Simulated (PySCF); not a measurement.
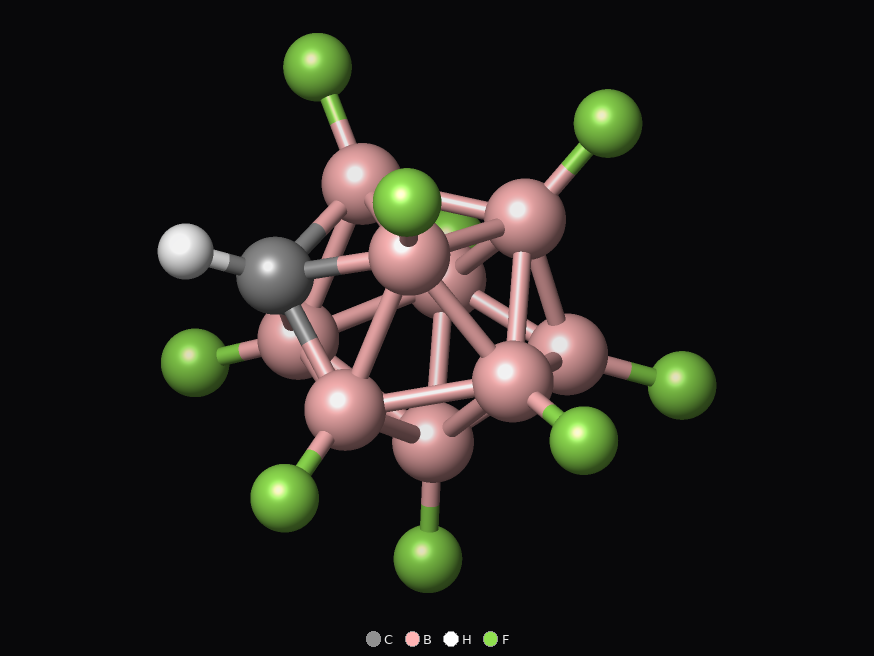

The species has charge −1 and is a spin singlet. Computed geometry: GFN2-xTB optimisation. No frequency run is at hand to confirm it as a minimum. Level of theory: PBE0/def2-SVPD, gas phase (PySCF 2.14.0).

> Give the mean static polarisability at this level.

114.4 bohr³.

> Give the HOMO energy (Kohn–Sham orbital) at this level.

−3.94 eV.

The geometry is semi-empirical. Around B such bond lengths and angles can be off by a tenth of an ångström or more and by several degrees, and values that hang on the shape move with them.

Run time: the PySCF run behind this (20 atoms in its input) took 2.8 min on one thread of Arm Neoverse V1, with a peak memory of 0.7 GiB. The host was shared with other jobs.
